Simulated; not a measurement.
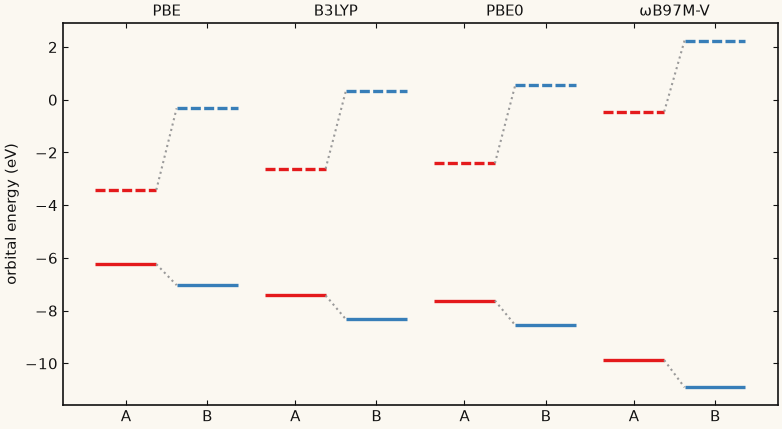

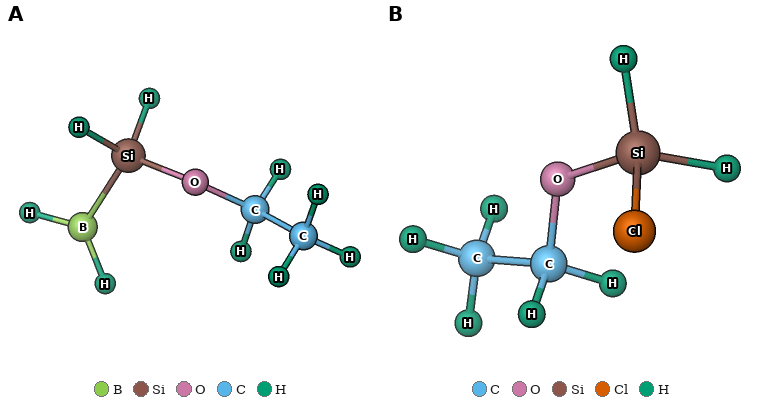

One change: A, C₂H₉BOSi (SMILES B[SiH2]OCC), becomes B, C₂H₇ClOSi (SMILES CCO[SiH2]Cl). BH₂ on Si is replaced by Cl. HOMO (solid) and LUMO (dashed) computed in def2-TZVPP at PBE0-D4/def2-TZVP geometries, both minima by their frequencies, gas phase. Empty levels above zero depend strongly on the basis.

Question: What does the change do to HOMO and LUMO?

Answer: PBE: the HOMO falls by 0.80 eV, the LUMO rises by 3.09 eV, and the separation goes from 2.82 to 6.71 eV. B3LYP: the HOMO falls by 0.91 eV, the LUMO rises by 2.96 eV, and the separation goes from 4.81 to 8.68 eV. PBE0: the HOMO falls by 0.93 eV, the LUMO rises by 2.97 eV, and the separation goes from 5.21 to 9.11 eV. ωB97M-V: the HOMO falls by 1.03 eV, the LUMO rises by 2.70 eV, and the separation goes from 9.43 to 13.16 eV.

Question: Do the functionals agree on the effect?

Answer: They agree on the direction for both levels; the HOMO shift lies between −1.03 and −0.80 eV and the LUMO shift between 2.70 and 3.09 eV, while the separations themselves differ by up to 6.6 eV between functionals.

Known limits of this run: one conformer of each flexible molecule.
